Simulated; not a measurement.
# How bonds meet in 54SiO₂–34B₂O₃–6CaO–6Na₂O (mol %) glass

A 54SiO₂–34B₂O₃–6CaO–6Na₂O (mol %) glass at 2.40 g/cm³. The cell comes from a melt at 3000 K, run with Guillot and Sator's pair potential (2007) with the boron terms of Wang and co-workers (2018) and cooled to 300 K at 50 K/ps. After that the atoms were relaxed with LDA in the fixed cell. At this density LDA finds a pressure of −2.4 GPa: the cell would rather shrink.

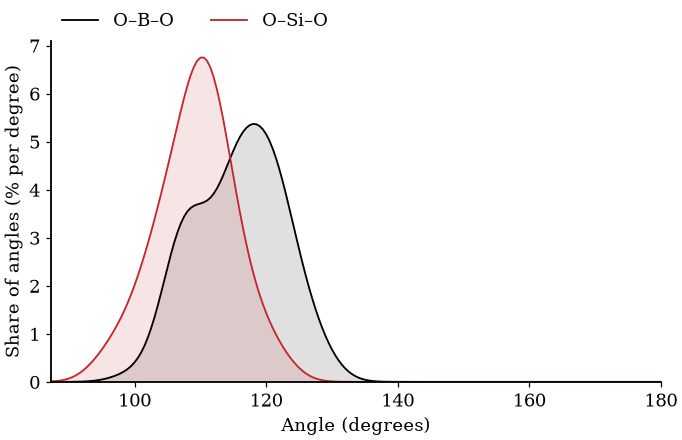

The O–B–O angles average 115.7° with a standard deviation of 6.4°; 18 of the 24 B atoms have three neighbours and 6 four, counted to 2.0 Å. The O–Si–O angles average 109.3° with a standard deviation of 5.6°; nearly all Si atoms have four neighbours. The curves are smoothed by 3°.

Values given without a source come from calculations.

Run time: 5.4 min on 4 threads of Arm Neoverse V1, shared host (relaxation of atoms, LDA, Na4Ca2Si19B24O78, 127 atoms, k-mesh 1×1×1, cutoff 420 eV).
